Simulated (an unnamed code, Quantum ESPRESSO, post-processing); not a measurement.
# Charging honeycomb InP, 2 layers, AB stacking, part 3 of 4

Wanted: the capacitance of honeycomb InP, 2 layers, AB stacking by the effective screening medium.

Quantum ESPRESSO 7.5; plane-wave DFT, PBE, GBRV ultrasoft pseudopotentials; geometry by the unnamed code with PAW datasets.

So far: The starting structure; Geometry from the unnamed code; Self-consistent run: charge -0.0469 e a cell; Self-consistent run: charge -0.0235 e.

### Step 5. SCF with pw.x

q2.in

```
&control
  prefix = 'q2'
  outdir = './out'
  pseudo_dir = './pseudo'
  calculation = 'scf'
  tprnfor = .true.
/
&system
  ibrav = 0
  nat = 4
  ntyp = 2
  ecutwfc = 40
  ecutrho = 200
  occupations = 'smearing'
  smearing = 'fd'
  degauss = 0.004
  assume_isolated = 'esm'
  esm_bc = 'bc3'
  tot_charge = 0.0
/
&electrons
  conv_thr = 1e-08
  mixing_beta = 0.4
  electron_maxstep = 120
  mixing_mode = 'local-TF'
  startingpot = 'file'
/
ATOMIC_SPECIES
  P   30.9738  p_pbe_v1.5.uspp.F.UPF
  In  114.8180  in_pbe_v1.4.uspp.F.UPF
CELL_PARAMETERS angstrom
  4.20445441961455 0.00000000000000 -0.00000000000000
  -2.10222720980728 3.64116433643996 0.00000000000000
  -0.00000000000000 -0.00000000000000 20.30000000000000
ATOMIC_POSITIONS crystal
  P   0.666666666667 0.333333333333 0.000766801010
  In  0.333333333333 0.666666666667 0.026811782164
  P   -0.000000000000 -0.000000000000 0.170876361331
  In  0.666666666667 0.333333333333 0.196277533965
K_POINTS automatic
  18 18 1 0 0 0
```

Command:

```
> cp -r out/q1.save out/q2.save
> OMP_NUM_THREADS=1 mpirun -n 4 pw.x -nk 4 -in q2.in > q2.out
```

Output:

```text
[banner, memory and clock lines left out]
Program PWSCF v.7.5 starts
[...]
Message from routine setup:
[...]
number of electrons       =        36.00
     number of Kohn-Sham states=           22
     kinetic-energy cutoff     =      40.0000  Ry
     charge density cutoff     =     200.0000  Ry
[...]
number of k points=    37  Fermi-Dirac smearing, width (Ry)=  0.0040
[...]
Dense  grid:   100043 G-vectors     FFT dimensions: (  36,  36, 180)
[...]
The initial density is read from file :
[...]
negative rho (up, down):  2.167E-04 0.000E+00
     Starting wfcs are   26 randomized atomic wfcs
[...]
negative rho (up, down):  2.152E-04 0.000E+00
[...]
estimated scf accuracy    <       0.01361818 Ry
[...]
negative rho (up, down):  1.018E-03 0.000E+00
[...]
estimated scf accuracy    <       0.00963016 Ry
[...]
negative rho (up, down):  5.493E-04 0.000E+00
[...]
estimated scf accuracy    <       0.00127744 Ry
[...]
negative rho (up, down):  3.433E-04 0.000E+00
[...]
estimated scf accuracy    <       0.00099497 Ry
[...]
negative rho (up, down):  7.605E-06 0.000E+00
[...]
estimated scf accuracy    <       0.00053249 Ry
[...]
negative rho (up, down):  4.422E-06 0.000E+00
[...]
estimated scf accuracy    <       0.00004516 Ry
[...]
negative rho (up, down):  1.567E-05 0.000E+00
[...]
estimated scf accuracy    <       0.00003040 Ry
[...]
negative rho (up, down):  1.194E-05 0.000E+00
[...]
estimated scf accuracy    <       0.00005541 Ry
[...]
negative rho (up, down):  2.174E-05 0.000E+00
[...]
estimated scf accuracy    <       0.00002317 Ry
[...]
negative rho (up, down):  2.924E-05 0.000E+00
[...]
estimated scf accuracy    <       0.00000655 Ry
[...]
negative rho (up, down):  2.752E-05 0.000E+00
[...]
estimated scf accuracy    <       0.00000625 Ry
[...]
negative rho (up, down):  7.564E-05 0.000E+00
[...]
estimated scf accuracy    <       0.00000146 Ry
[...]
negative rho (up, down):  8.370E-05 0.000E+00
[...]
estimated scf accuracy    <       0.00000268 Ry
[...]
negative rho (up, down):  2.042E-04 0.000E+00
[...]
estimated scf accuracy    <       0.00000062 Ry
[...]
negative rho (up, down):  2.001E-04 0.000E+00
[...]
estimated scf accuracy    <       0.00000104 Ry
[...]
negative rho (up, down):  2.137E-04 0.000E+00
[...]
estimated scf accuracy    <       0.00000059 Ry
[...]
negative rho (up, down):  2.084E-04 0.000E+00
[...]
estimated scf accuracy    <       0.00000003 Ry
[...]
negative rho (up, down):  2.128E-04 0.000E+00
[...]
estimated scf accuracy    <       0.00000003 Ry
[...]
negative rho (up, down):  2.295E-04 0.000E+00
[...]
the Fermi energy is    -3.6907 ev
!    total energy              =    -297.93140992 Ry
     estimated scf accuracy    <          3.8E-09 Ry
     smearing contrib. (-TS)   =      -0.00000088 Ry
     internal energy E=F+TS    =    -297.93140904 Ry
[...]
one-electron contribution =   -7988.36385331 Ry
     hartree contribution      =    4004.05866450 Ry
     xc contribution           =     -87.28574598 Ry
     ewald contribution        =    3773.65952575 Ry
     convergence has been achieved in  19 iterations
     negative rho (up, down):  2.295E-04 0.000E+00
[...]
Total force =     0.005712     Total SCF correction =     0.000194
[...]
```

Numbers from this step:

```
Fermi energy                                                   : -3.691 eV
vacuum line at the lower end of the cell, over the Fermi level : 5.269 eV
slope of the potential above                                   : 7.67e-5 eV/Å
vacuum line at the upper end of the cell, over the Fermi level : 3.691 eV
```

The run needed 19 iterations to bring the estimated error under 1e-08 Ry.

The electrode's potential over the Fermi level goes from 1.945 to 3.691 eV, the far face's from 4.836 to 5.269 eV. The neutral sheet has a gap, in which the smearing places the Fermi level.

### Step 6. Ground state: charge 0.0235 e

q3.in is the input of step 5 with these lines changed:

```diff
@@ -1,3 +1,3 @@
 &control
-  prefix = 'q2'
+  prefix = 'q3'
   outdir = './out'
@@ -18,3 +18,3 @@
   esm_bc = 'bc3'
-  tot_charge = 0.0
+  tot_charge = 0.0235
 /
```

Command:

```
> cp -r out/q2.save out/q3.save
> OMP_NUM_THREADS=1 mpirun -n 4 pw.x -nk 4 -in q3.in > q3.out
```

Output:

```text
[banner, memory and clock lines left out]
Program PWSCF v.7.5 starts
[...]
Message from routine setup:
[...]
number of electrons       =        35.98
     number of Kohn-Sham states=           22
     kinetic-energy cutoff     =      40.0000  Ry
     charge density cutoff     =     200.0000  Ry
[...]
number of k points=    37  Fermi-Dirac smearing, width (Ry)=  0.0040
[...]
Dense  grid:   100043 G-vectors     FFT dimensions: (  36,  36, 180)
[...]
The initial density is read from file :
[...]
negative rho (up, down):  2.293E-04 0.000E+00
     Starting wfcs are   26 randomized atomic wfcs
[...]
negative rho (up, down):  2.024E-04 0.000E+00
[...]
estimated scf accuracy    <       0.01156677 Ry
[...]
negative rho (up, down):  8.706E-04 0.000E+00
[...]
estimated scf accuracy    <       0.00815430 Ry
[...]
negative rho (up, down):  4.329E-04 0.000E+00
[...]
estimated scf accuracy    <       0.00101801 Ry
[...]
negative rho (up, down):  2.635E-04 0.000E+00
[...]
estimated scf accuracy    <       0.00099584 Ry
[...]
negative rho (up, down):  7.819E-06 0.000E+00
[...]
estimated scf accuracy    <       0.00051578 Ry
[...]
negative rho (up, down):  5.268E-06 0.000E+00
[...]
estimated scf accuracy    <       0.00004752 Ry
[...]
negative rho (up, down):  1.567E-05 0.000E+00
[...]
estimated scf accuracy    <       0.00002841 Ry
[...]
negative rho (up, down):  1.160E-05 0.000E+00
[...]
estimated scf accuracy    <       0.00007709 Ry
[...]
negative rho (up, down):  2.590E-05 0.000E+00
[...]
estimated scf accuracy    <       0.00003204 Ry
[...]
negative rho (up, down):  2.900E-05 0.000E+00
[...]
estimated scf accuracy    <       0.00000720 Ry
[...]
negative rho (up, down):  2.529E-05 0.000E+00
[...]
estimated scf accuracy    <       0.00000722 Ry
[...]
negative rho (up, down):  8.922E-05 0.000E+00
[...]
estimated scf accuracy    <       0.00000155 Ry
[...]
negative rho (up, down):  1.005E-04 0.000E+00
[...]
estimated scf accuracy    <       0.00000244 Ry
[...]
negative rho (up, down):  2.120E-04 0.000E+00
[...]
estimated scf accuracy    <       0.00000063 Ry
[...]
negative rho (up, down):  2.133E-04 0.000E+00
[...]
estimated scf accuracy    <       0.00000050 Ry
[...]
negative rho (up, down):  2.323E-04 0.000E+00
[...]
estimated scf accuracy    <       0.00000013 Ry
[...]
negative rho (up, down):  2.231E-04 0.000E+00
[...]
estimated scf accuracy    <       0.00000005 Ry
[...]
negative rho (up, down):  2.311E-04 0.000E+00
[...]
estimated scf accuracy    <       0.00000001 Ry
[...]
negative rho (up, down):  2.398E-04 0.000E+00
[...]
the Fermi energy is    -5.4744 ev
!    total energy              =    -297.92321431 Ry
     estimated scf accuracy    <          9.5E-09 Ry
     smearing contrib. (-TS)   =      -0.00042963 Ry
     internal energy E=F+TS    =    -297.92278469 Ry
[...]
one-electron contribution =   -7984.80453329 Ry
     hartree contribution      =    4000.49895205 Ry
     xc contribution           =     -87.27672920 Ry
     ewald contribution        =    3773.65952575 Ry
     convergence has been achieved in  19 iterations
     negative rho (up, down):  2.398E-04 0.000E+00
[...]
Total force =     0.005955     Total SCF correction =     0.000534
[...]
```

This step gave:

```
Fermi energy                                                   : -5.474 eV
vacuum line at the lower end of the cell, over the Fermi level : 5.674 eV
slope of the potential above                                   : 0.2772 eV/Å
vacuum line at the upper end of the cell, over the Fermi level : 5.474 eV
```

The electrode's potential over the Fermi level goes from 3.691 to 5.474 eV, the far face's from 5.269 to 5.674 eV. The neutral sheet has a gap, in which the smearing places the Fermi level.

### Step 7. SCF with pw.x: charge 0.0469 e

q4.in is the input of step 6 with these lines changed:

```diff
@@ -1,3 +1,3 @@
 &control
-  prefix = 'q3'
+  prefix = 'q4'
   outdir = './out'
@@ -18,3 +18,3 @@
   esm_bc = 'bc3'
-  tot_charge = 0.0235
+  tot_charge = 0.0469
 /
```

Command:

```
> cp -r out/q3.save out/q4.save
> OMP_NUM_THREADS=1 mpirun -n 4 pw.x -nk 4 -in q4.in > q4.out
```

Output:

```text
[banner, memory and clock lines left out]
Program PWSCF v.7.5 starts
[...]
Message from routine setup:
[...]
number of electrons       =        35.95
     number of Kohn-Sham states=           22
     kinetic-energy cutoff     =      40.0000  Ry
     charge density cutoff     =     200.0000  Ry
[...]
number of k points=    37  Fermi-Dirac smearing, width (Ry)=  0.0040
[...]
Dense  grid:   100043 G-vectors     FFT dimensions: (  36,  36, 180)
[...]
The initial density is read from file :
[...]
negative rho (up, down):  2.397E-04 0.000E+00
     Starting wfcs are   26 randomized atomic wfcs
[...]
negative rho (up, down):  2.047E-04 0.000E+00
[...]
estimated scf accuracy    <       0.01122791 Ry
[...]
negative rho (up, down):  8.628E-04 0.000E+00
[...]
estimated scf accuracy    <       0.00796107 Ry
[...]
negative rho (up, down):  3.936E-04 0.000E+00
[...]
estimated scf accuracy    <       0.00094889 Ry
[...]
negative rho (up, down):  2.356E-04 0.000E+00
[...]
estimated scf accuracy    <       0.00087437 Ry
[...]
negative rho (up, down):  1.132E-05 0.000E+00
[...]
estimated scf accuracy    <       0.00047275 Ry
[...]
negative rho (up, down):  5.095E-06 0.000E+00
[...]
estimated scf accuracy    <       0.00010445 Ry
[...]
negative rho (up, down):  1.427E-05 0.000E+00
[...]
estimated scf accuracy    <       0.00003257 Ry
[...]
negative rho (up, down):  1.004E-05 0.000E+00
[...]
estimated scf accuracy    <       0.00008956 Ry
[...]
negative rho (up, down):  2.947E-05 0.000E+00
[...]
estimated scf accuracy    <       0.00003824 Ry
[...]
negative rho (up, down):  4.014E-05 0.000E+00
[...]
estimated scf accuracy    <       0.00000945 Ry
[...]
negative rho (up, down):  3.305E-05 0.000E+00
[...]
estimated scf accuracy    <       0.00000533 Ry
[...]
negative rho (up, down):  3.674E-05 0.000E+00
[...]
estimated scf accuracy    <       0.00000376 Ry
[...]
negative rho (up, down):  9.631E-05 0.000E+00
[...]
estimated scf accuracy    <       0.00001831 Ry
[...]
negative rho (up, down):  1.278E-04 0.000E+00
[...]
estimated scf accuracy    <       0.00000129 Ry
[...]
negative rho (up, down):  1.730E-04 0.000E+00
[...]
estimated scf accuracy    <       0.00000024 Ry
[...]
negative rho (up, down):  1.868E-04 0.000E+00
[...]
estimated scf accuracy    <       0.00000150 Ry
[...]
negative rho (up, down):  2.024E-04 0.000E+00
[...]
estimated scf accuracy    <       0.00000017 Ry
[...]
negative rho (up, down):  2.386E-04 0.000E+00
[...]
estimated scf accuracy    <       0.00000009 Ry
[...]
negative rho (up, down):  2.489E-04 0.000E+00
[...]
estimated scf accuracy    <       0.00000002 Ry
[...]
negative rho (up, down):  2.483E-04 0.000E+00
[...]
the Fermi energy is    -6.8805 ev
!    total energy              =    -297.91258264 Ry
     estimated scf accuracy    <          2.9E-09 Ry
     smearing contrib. (-TS)   =      -0.00072721 Ry
     internal energy E=F+TS    =    -297.91185542 Ry
[...]
one-electron contribution =   -7981.20957288 Ry
     hartree contribution      =    3996.90555886 Ry
     xc contribution           =     -87.26736715 Ry
     ewald contribution        =    3773.65952575 Ry
     convergence has been achieved in  20 iterations
     negative rho (up, down):  2.483E-04 0.000E+00
[...]
Total force =     0.006661     Total SCF correction =     0.000265
[...]
```

Read from the output:

```
Fermi energy                                                   : -6.880 eV
vacuum line at the lower end of the cell, over the Fermi level : 5.684 eV
slope of the potential above                                   : 0.5531 eV/Å
vacuum line at the upper end of the cell, over the Fermi level : 6.880 eV
```

The electrode's potential over the Fermi level goes from 5.474 to 6.880 eV, the far face's from 5.674 to 5.684 eV.

### Step 8. Ground state: charge 0.0939 e

q5.in is the input of step 7 with these lines changed:

```diff
@@ -1,3 +1,3 @@
 &control
-  prefix = 'q4'
+  prefix = 'q5'
   outdir = './out'
@@ -18,3 +18,3 @@
   esm_bc = 'bc3'
-  tot_charge = 0.0469
+  tot_charge = 0.0939
 /
```

Command:

```
> cp -r out/q4.save out/q5.save
> OMP_NUM_THREADS=1 mpirun -n 4 pw.x -nk 4 -in q5.in > q5.out
```

Output:

```text
[banner, memory and clock lines left out]
Program PWSCF v.7.5 starts
[...]
Message from routine setup:
[...]
number of electrons       =        35.91
     number of Kohn-Sham states=           22
     kinetic-energy cutoff     =      40.0000  Ry
     charge density cutoff     =     200.0000  Ry
[...]
number of k points=    37  Fermi-Dirac smearing, width (Ry)=  0.0040
[...]
Dense  grid:   100043 G-vectors     FFT dimensions: (  36,  36, 180)
[...]
The initial density is read from file :
[...]
negative rho (up, down):  2.480E-04 0.000E+00
     Starting wfcs are   26 randomized atomic wfcs
[...]
negative rho (up, down):  3.046E-04 0.000E+00
[...]
estimated scf accuracy    <       0.04432890 Ry
[...]
negative rho (up, down):  2.265E-03 0.000E+00
[...]
estimated scf accuracy    <       0.03184165 Ry
[...]
negative rho (up, down):  1.072E-03 0.000E+00
[...]
estimated scf accuracy    <       0.00348436 Ry
[...]
negative rho (up, down):  7.364E-04 0.000E+00
[...]
estimated scf accuracy    <       0.00083889 Ry
[...]
negative rho (up, down):  2.027E-05 0.000E+00
[...]
estimated scf accuracy    <       0.00076467 Ry
[...]
negative rho (up, down):  9.140E-07 0.000E+00
[...]
estimated scf accuracy    <       0.00199503 Ry
[...]
negative rho (up, down):  1.899E-06 0.000E+00
[...]
estimated scf accuracy    <       0.00035175 Ry
[...]
negative rho (up, down):  6.931E-07 0.000E+00
[...]
estimated scf accuracy    <       0.00007590 Ry
[...]
negative rho (up, down):  1.023E-06 0.000E+00
[...]
estimated scf accuracy    <       0.00004052 Ry
[...]
negative rho (up, down):  5.347E-05 0.000E+00
[...]
estimated scf accuracy    <       0.00005168 Ry
[...]
negative rho (up, down):  2.442E-04 0.000E+00
[...]
estimated scf accuracy    <       0.00001856 Ry
[...]
negative rho (up, down):  1.129E-04 0.000E+00
[...]
estimated scf accuracy    <       0.00000850 Ry
[...]
negative rho (up, down):  3.370E-05 0.000E+00
[...]
estimated scf accuracy    <       0.00000637 Ry
[...]
negative rho (up, down):  1.427E-04 0.000E+00
[...]
estimated scf accuracy    <       0.00000305 Ry
[...]
negative rho (up, down):  1.381E-04 0.000E+00
[...]
estimated scf accuracy    <       0.00000120 Ry
[...]
negative rho (up, down):  1.404E-04 0.000E+00
[...]
estimated scf accuracy    <       0.00000059 Ry
[...]
negative rho (up, down):  1.670E-04 0.000E+00
[...]
estimated scf accuracy    <       0.00000037 Ry
[...]
negative rho (up, down):  2.578E-04 0.000E+00
[...]
estimated scf accuracy    <       0.00000019 Ry
[...]
negative rho (up, down):  2.452E-04 0.000E+00
[...]
estimated scf accuracy    <       0.00000003 Ry
[...]
negative rho (up, down):  2.440E-04 0.000E+00
[...]
estimated scf accuracy    <       0.00000002 Ry
[...]
negative rho (up, down):  2.623E-04 0.000E+00
[...]
the Fermi energy is    -9.6983 ev
!    total energy              =    -297.88394591 Ry
     estimated scf accuracy    <          6.3E-09 Ry
     smearing contrib. (-TS)   =      -0.00119402 Ry
     internal energy E=F+TS    =    -297.88275189 Ry
[...]
one-electron contribution =   -7973.90419786 Ry
     hartree contribution      =    3989.60927223 Ry
     xc contribution           =     -87.24735201 Ry
     ewald contribution        =    3773.65952575 Ry
     convergence has been achieved in  21 iterations
     negative rho (up, down):  2.623E-04 0.000E+00
[...]
Total force =     0.009903     Total SCF correction =     0.000183
[...]
```

This step gave:

* Fermi energy: -9.698 eV
* vacuum line at the lower end of the cell, over the Fermi level: 5.673 eV
* slope of the potential above: 1.107 eV/Å
* vacuum line at the upper end of the cell, over the Fermi level: 9.698 eV

The electrode's potential over the Fermi level goes from 6.880 to 9.698 eV, the far face's from 5.684 to 5.673 eV.

Gauss's law asks for a slope of 180.95 q/A = 1.110 eV/Å in the gap; the run gives 1.107.

Each curve counts from the Fermi level of its own run.

The runs together. Potential energy against z:

```
z (Å)  potential at -0.0235 e (eV)  potential at 0 e (eV)  potential at 0.0235 e (eV)  potential at 0.0469 e (eV)  potential at 0.0939 e (eV)
  -10                         4.84                   5.27                        5.67                        5.68                        5.67
   -8                         4.84                   5.27                        5.67                        5.68                        5.67
   -6                         4.84                   5.27                        5.67                        5.68                        5.67
   -4                         4.84                   5.27                        5.67                        5.68                        5.67
   -2                         4.69                   5.12                        5.53                        5.54                        5.53
    0                        -13.8                  -13.3                       -12.9                       -12.9                       -12.9
    2                         2.64                   3.08                        3.52                        3.56                        3.61
    4                        -13.7                  -13.2                       -12.7                       -12.7                       -12.5
    6                         2.86                   3.49                        4.15                        4.43                        4.98
    8                         2.54                   3.69                        4.88                        5.69                        7.31
   10                         1.99                   3.69                        5.43                        6.80                        9.53
```

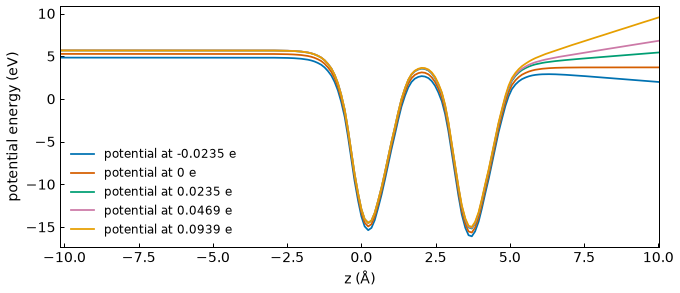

Potential energy against z.

### Step 9. Potential against charge, and the capacitance

Electrode's potential less the Fermi level against charge of the slab:

```
charge of the slab (1e13 e/cm²)  electrode's potential less the Fermi level (eV)
                          -1.54                                             1.94
                           0.00                                             3.69
                           1.54                                             5.47
                           3.06                                             6.88
                           6.13                                             9.70
```

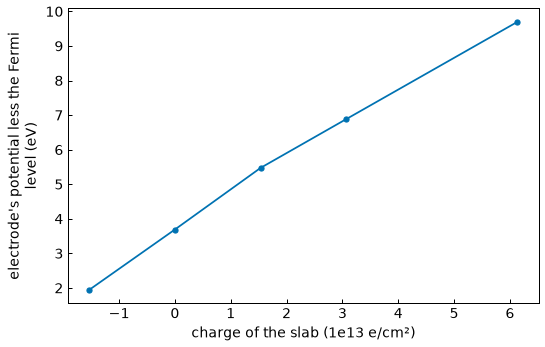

Electrode's potential less the Fermi level, plotted against charge of the slab.

Slopes between neighbouring charges; a slope that includes zero charge spans the gap. Differential capacitance against charge of the slab:

| charge of the slab (1e13 e/cm²) | differential capacitance (μF/cm²) |
| --- | --- |
| -0.77 | 1.41 |
| 0.77 | 1.38 |
| 2.30 | 1.74 |
| 4.60 | 1.75 |

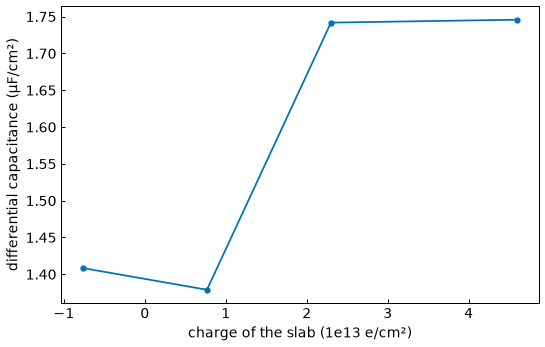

Differential capacitance against charge of the slab.

(Part 3 of 4 ends here.)

[Logs are printed without paths, hosts, clocks, repeated set-up lines and the standing remarks that a program may print on its own settings, such as how far it seeks lower states.]

[Hosts, paths, dates, database ids (printed as entryN), source tags and the programs' standing remarks are cut or masked in the printed files.]

[Maps of the electrostatic potential energy from the unnamed code leave out the sawtooth potential of an applied field or a dipole correction, so their vacuum need not be flat; planar profiles and work functions include it.]
